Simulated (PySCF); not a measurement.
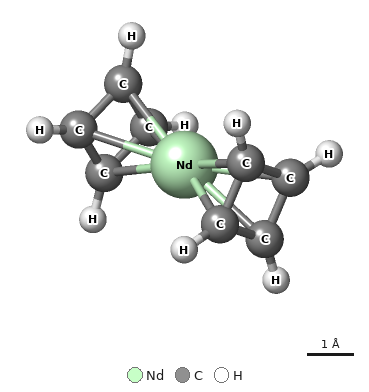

This is the input geometry for a relaxation of C₈H₈Nd (charge −1). The picture is a ball-and-stick view, seen from a free direction.

The calculation used RKS TPSS, Nd lcecp-1-SVP with ECP49, C def2-SVP, H def2-SVP; non-relativistic Hamiltonian with scalar-relativistic core potentials; density fitting (PySCF 2.14.0).

The input:
```
mol = gto.M(atom='''
Nd     0.00000     0.00000     0.00000
C      0.99490     0.26660     2.43350
C     -0.26660     0.99490     2.43350
C     -0.99490    -0.26660     2.43350
C      0.26660    -0.99490     2.43350
H      2.04780     0.54870     2.48350
H     -0.54870     2.04780     2.48350
H     -2.04780    -0.54870     2.48350
H      0.54870    -2.04780     2.48350
C      0.99490    -0.26660    -2.43350
C     -0.26660    -0.99490    -2.43350
C     -0.99490     0.26660    -2.43350
C      0.26660     0.99490    -2.43350
H      2.04780    -0.54870    -2.48350
H     -0.54870    -2.04780    -2.48350
H     -2.04780     0.54870    -2.48350
H      0.54870     2.04780    -2.48350''',
    basis={'Nd': 'lcecp-1-SVP', 'C': 'def2-SVP', 'H': 'def2-SVP'},
    ecp={'Nd': 'lcecp-1-SVP'},
    charge=-1, spin=0)
mf = dft.RKS(mol, xc='TPSS')
mf.grids.atom_grid = (50, 194)  # f atoms: at least (60, 302), unpruned
mf = mf.density_fit()  # Nd AutoAux, C def2-universal-JKFIT, H def2-universal-JKFIT
mf.conv_tol = 1e-08; mf.max_cycle = 55
mf.kernel(dm0)
# quasi-Newton relaxation in Cartesian coordinates to a largest gradient under 0.00045 Eh/bohr, steps kept in the point group
```

Launched with:
```bash
OMP_NUM_THREADS=4 python run.py
```

Q: What does the optimiser find from here?

A: The largest moves after the best rigid fit, 0.14 Å, are those of 8 atoms (H6, H7, H8, H9 and others). Largest moves by element: H 0.14 Å, C 0.01 Å. Nd stays in place. Near-neighbour distances that change, for instance: Nd1–C10 2.643 → 2.657 Å, C10–C11 1.457 → 1.465 Å, C10–H14 1.091 → 1.096 Å. Bond angles that change, for instance: Nd1–C4–H8 115.6° → 122.1°. After 8 geometry steps the energy has fallen by 2.49 kcal/mol. The largest force component goes from 0.28 to 0.0009 eV/Å.

Step by step:

```tsv
step	E − E(0), kcal/mol	largest force component, eV/Å
0	0.00	0.2758
1	-1.07	0.1446
2	-1.93	0.1253
3	-2.27	0.1119
4	-2.45	0.0440
5	-2.48	0.0255
6	-2.49	0.0162
7	-2.49	0.0061
8	-2.49	0.0009
```

Final geometry:

```xyz
17

Nd    0.0000    0.0000    0.0000
C     1.0004    0.2694    2.4468
C    -0.2694    1.0004    2.4468
C    -1.0004   -0.2694    2.4468
C     0.2694   -1.0004    2.4468
H     2.0456    0.5510    2.6213
H    -0.5510    2.0456    2.6213
H    -2.0456   -0.5510    2.6213
H     0.5510   -2.0456    2.6213
C     1.0004   -0.2694   -2.4468
C    -0.2694   -1.0004   -2.4468
C    -1.0004    0.2694   -2.4468
C     0.2694    1.0004   -2.4468
H     2.0456   -0.5510   -2.6213
H    -0.5510   -2.0456   -2.6213
H    -2.0456    0.5510   -2.6213
H     0.5510    2.0456   -2.6213
```

After the run, drawn alike:

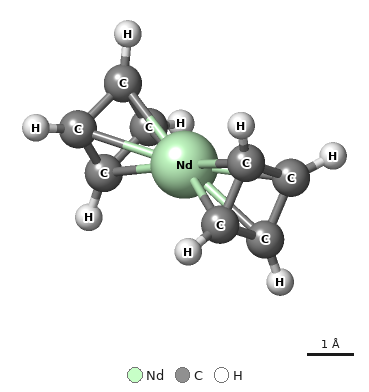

Limits of the set-up: the basis has no diffuse functions, which an anion needs.

Run time: the PySCF run behind this (17 atoms in its input) took 1.9 min of wall time on 4 threads of Arm Neoverse V1. The host was shared with other jobs.
